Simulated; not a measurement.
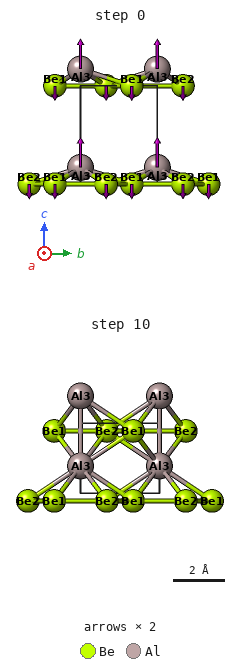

The structure of solid Be2Al (a generated structure, set up in P6mm) (coarse preliminary run) before (top) and after (bottom) a relaxation, at one scale. The purple arrows give the displacements (the part carried along by the change of the cell is left out), magnified 2 times.

A ball-and-stick model of the cell of the calculation, seen along the a axis.

Theory: DFT PBE+D3(BJ), scalar-relativistic, plane waves, PAW.

Input
```yaml
crystal:
  lattice:
    - [3.52423726, 0.0, 0.0]
    - [-1.76211863, 3.05207899, 0.0]
    - [0.0, 0.0, 3.90704806]
  atoms:
    - { symbol: Be, position: [0.33333333, 0.66666667, 0.0] }
    - { symbol: Be, position: [0.66666667, 0.33333333, 0.0] }
    - { symbol: Al, position: [0.0, 0.0, 0.17072942] }
basis:
  ecutwfc: 420
kpoints:
  mp_grid: { grid: [6, 6, 4] }
hamiltonian:
  xc: pbe
  dispersion: d3bj
scf:
  occupations: { method: gaussian, width: 0.1 }
  lower_state_search: "off"
output:
  forces: true
  stress: true
  eigenvalues: true
relax:
  adjacent_minimum: "off"
  f_tol: 0.04
  max_steps: 70
  cell: { stress_tol: 0.4 }
```

Launched with:
```bash
dft run input.yaml --threads 1 --pin off --max-ram 2048MiB --backend cpu --events-out ev --progress --plain --runs-dir out
```

**Summarise the run.**

The atom that moves furthest relative to the cell is Al3 (0.61 Å along +c). By element the largest moves are Al 0.61 Å, Be 0.31 Å. The drawn cell changes as follows: a = b 3.524 → 3.620 Å (+2.7 %), c 3.907 → 2.779 Å (−28.9 %); the volume changes by −24.9 %. Some distances before and after: Be1–Al3 3.826 → 2.510 Å, Al3–Al3 3.907 → 2.779 Å, Be1–Al3 (another image) 2.141 → 2.510 Å, Be1–Be2 2.035 → 2.090 Å. Bond angles that change, for instance: Be1–Al3–Be2 143.7° → 112.8°, Al3–Be1–Al3 110.8° → 92.3°, Be1–Al3–Be1 110.8° → 92.3°. The space group (tolerance 0.01 Å) goes from P6mm (No. 183) to P6/mmm (No. 191). Over 9 accepted moves (10 points after the start) the energy falls by 707 meV per atom. Largest force component: 1.9 eV/Å at the start, 0.00025 eV/Å at the end. The pressure goes from 17.37 to −0.01 GPa. The SCF was repeated once at an unchanged geometry on a basis and grid sized afresh for the cell, which shifted the energy by 0.1 meV per atom at most. Cost: 23 s on 1 thread of Intel(R) Xeon(R) Platinum 8488C (Sapphire Rapids) (shared host), peak memory 0.35 GiB.

Limits of the set-up: the k-point mesh may be coarse for a cell with partly filled bands.
